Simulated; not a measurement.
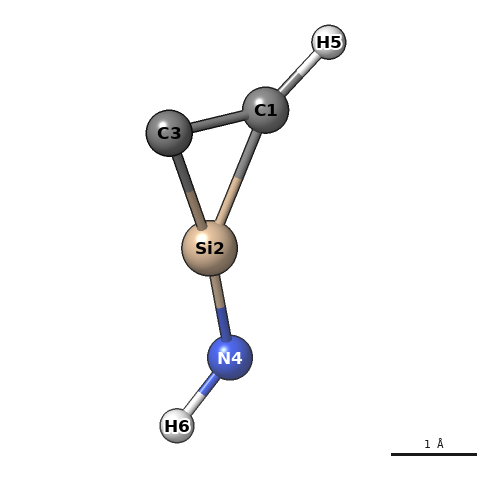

Atoms carry their numbers in the input. State: neutral, doublet. The geometry was computed by an optimisation with PBE-D4/def2-SVP. No frequency run is at hand to confirm it as a minimum.

What are the angles Si2–C1–C3, Si2–C1–H5, C3–C1–H5, C1–Si2–C3, C1–Si2–N4, C3–Si2–N4, C1–C3–Si2, Si2–N4–H6?

```tsv
angle	degrees
Si2–C1–C3	68.4
Si2–C1–H5	152.1
C3–C1–H5	139.4
C1–Si2–C3	43.5
C1–Si2–N4	144.3
C3–Si2–N4	172.2
C1–C3–Si2	68.1
Si2–N4–H6	123.5
```

Timing: the run behind this (6 atoms in its input) took 16 s (wall time) on 2 threads of Arm Neoverse V1. The host was shared, and the program was a development build.
